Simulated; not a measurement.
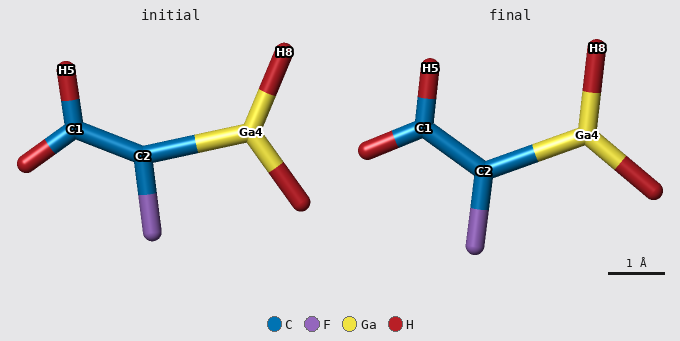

The structure of C₂H₄FGa before (left) and after (right) a relaxation, at one scale.

A stick model, seen face on.

The run was meant to prepare an end point of a later path (hydrogen shift) calculation, from a guessed geometry; whether the relaxed structure still is that end point isn't judged here.

Level of theory: RKS PBE/def2-SVP. Set-up: no spin polarisation; force threshold 0.02 eV/Å; at most 50 steps.

Q: What changed between the two?

A: Over 7 geometry steps the energy falls by 7.34 kcal/mol. The largest force component goes from 1.8 to 0.0072 eV/Å. The atom that moves furthest after the best rigid fit is an H atom (0.50 Å). Largest moves by element: H 0.50 Å, F 0.40 Å, C 0.29 Å, Ga 0.08 Å. Near-neighbour distances that change, for instance: C–F 1.399 → 1.360 Å, C–C 1.320 → 1.350 Å, C–Ga 2.003 → 1.978 Å, C–H 1.077 → 1.099 Å. Among the angles between lasting bonds that change: C–C–Ga 146.3° → 124.1°, F–C–Ga 95.4° → 117.2°, C–Ga–H 125.1° → 116.6°. The run took 13 s on 2 threads of Intel(R) Xeon(R) Platinum 8175M CPU @ 2.50GHz (Skylake/Cascade Lake) (shared host), peak memory 0.15 GiB.
